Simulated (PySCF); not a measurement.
## Excited-state calculation, with input and output: C₄H₆FN

The run: excited-state calculation of C₄H₆FN. Method and program: TDDFT PBE0/def2-SVPD, vertical, gas phase, core orbitals frozen in the response (PySCF 2.14.0).

The geometry comes from this level: GFN2-xTB.

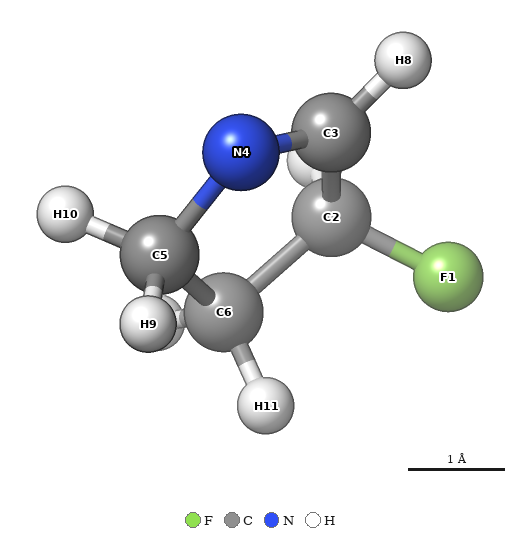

**Figure 1.** The input geometry (ball-and-stick view, seen at a tilt; atoms are numbered from 1 in the order of the input).

Key numbers:

```csv
quantity,value
outcome,converged
total energy,−310.052465 hartree
HOMO,−7.68 eV
LUMO,−0.55 eV
dipole moment,1.87 D
mean polarisability,51.80 a.u.
lowest singlet excitation,5.14 eV
hardware,"1 CPU thread, shared host"
wall time,21 s
peak memory,0.73 GiB
```

Input file:
```
{"job": {"kind": "uv", "xc": "PBE0", "basis": "def2-SVPD", "nstates": 6, "ntriplets": 2}, "charge": 0, "multiplicity": 1}
F      0.847768    -1.812868     1.011978
C      0.566254    -0.952229    -0.028601
C      1.360109     0.333583     0.080006
N      0.685041     1.390421     0.025603
C     -0.717683     1.093615    -0.115189
C     -0.876926    -0.440467     0.011170
H      0.820616    -1.499987    -0.945575
H      2.431023     0.341424     0.194128
H     -1.264858     1.649339     0.648010
H     -1.042884     1.461759    -1.091201
H     -1.320286    -0.708559     0.969631
H     -1.486977    -0.856716    -0.785986
```

The first line tells a small driver script what to run in PySCF; the rest is the geometry in Å.

Launched with:
```bash
OMP_NUM_THREADS=1 python <driver script> task.json out
```

Output:
```
coarse grid: 10216 points
cycle   1  E = -309.9656819399  dE =  7.844e-01  |g| = 4.718e-01  |ddm| = 4.935e+00
cycle   2  E = -309.9178416162  dE =  4.784e-02  |g| = 7.078e-01  |ddm| = 1.768e+00
cycle   3  E = -310.0092911743  dE = -9.145e-02  |g| = 9.015e-02  |ddm| = 1.037e+00
cycle   4  E = -310.0106653573  dE = -1.374e-03  |g| = 4.714e-02  |ddm| = 1.707e-01
cycle   5  E = -310.0111217143  dE = -4.564e-04  |g| = 1.061e-02  |ddm| = 8.587e-02
cycle   6  E = -310.0111427747  dE = -2.106e-05  |g| = 3.683e-03  |ddm| = 2.357e-02
cycle   7  E = -310.0111457682  dE = -2.993e-06  |g| = 2.996e-04  |ddm| = 6.073e-03
final grid: 99664 points
cycle   8  E = -310.0524527130  dE = -2.980e-05  |g| = 7.044e-03  |ddm| = 9.085e-02
cycle   9  E = -310.0524449536  dE =  7.759e-06  |g| = 9.495e-03  |ddm| = 2.665e-02
cycle  10  E = -310.0524645931  dE = -1.964e-05  |g| = 1.204e-03  |ddm| = 1.392e-02
cycle  11  E = -310.0524648735  dE = -2.804e-07  |g| = 3.280e-04  |ddm| = 1.796e-03
cycle  12  E = -310.0524648924  dE = -1.896e-08  |g| = 1.478e-04  |ddm| = 7.653e-04
cycle  13  E = -310.0524648966  dE = -4.177e-09  |g| = 2.955e-05  |ddm| = 2.791e-04
cycle  14  E = -310.0524648968  dE = -1.789e-10  |g| = 5.396e-06  |ddm| = 5.802e-05
```

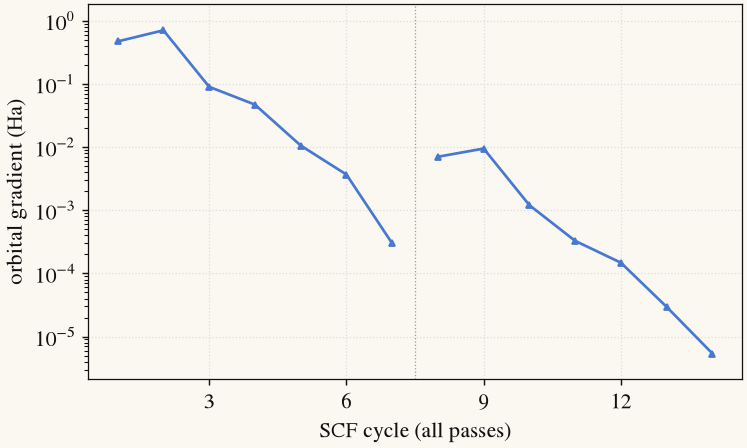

**Figure 2.** Convergence of the self-consistent field: orbital gradient against the SCF cycle. The dotted line marks the change from a coarse to the final integration grid. The first 7 cycles use a coarse grid, the final grid takes over at cycle 8, and the field converges after 14 cycles in all.

```
converged SCF energy = -310.0524648968

Static polarisability (au): isotropic 51.798, principal 42.458 51.893 61.044

Singlet excitations
state   eV       nm        f      main configurations
  1   5.1408    241.2   0.00217   H->L 0.99
  2   7.2266    171.6   0.00573   H->L+1 0.96
  3   7.2842    170.2   0.11970   H-1->L 0.80, H-2->L 0.13
  4   7.8544    157.9   0.00670   H-3->L 0.65, H->L+2 0.31
  5   7.9030    156.9   0.00513   H->L+2 0.65, H-3->L 0.31
  6   7.9893    155.2   0.07534   H-2->L 0.83, H-1->L 0.10

Triplet excitations (Tamm-Dancoff, eV): 4.2355 4.8677
```

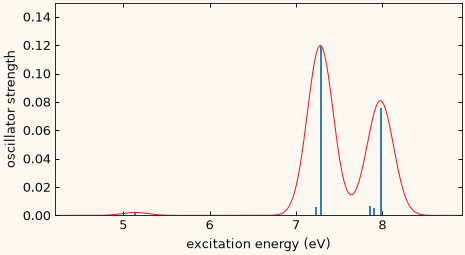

**Figure 3.** Computed excitations as sticks (degenerate states added up, dark ones marked on the axis), with a Gaussian envelope of 0.35 eV full width at half maximum, scaled to the tallest. Of the 6 states the lowest lies at 5.14 eV (f = 0.002); the strongest line is at 7.28 eV, or 170 nm (f = 0.120).

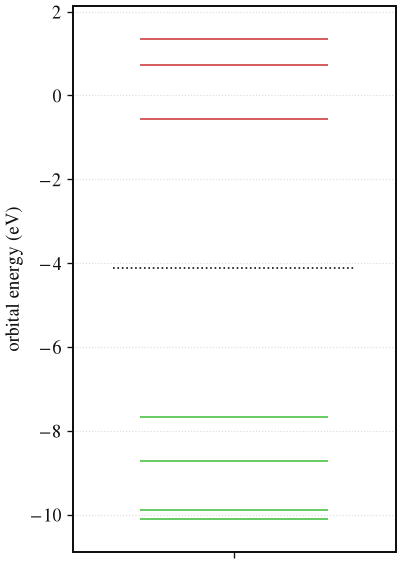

**Figure 4.** Orbital energies near the frontier; the dotted line parts filled from empty levels, and levels within 0.02 eV of each other stand side by side. Highest filled −7.68 eV, lowest empty −0.55 eV, 7.13 eV apart.

Hardware used: one thread of Intel Xeon Platinum 8259CL. The machine was shared with other jobs.
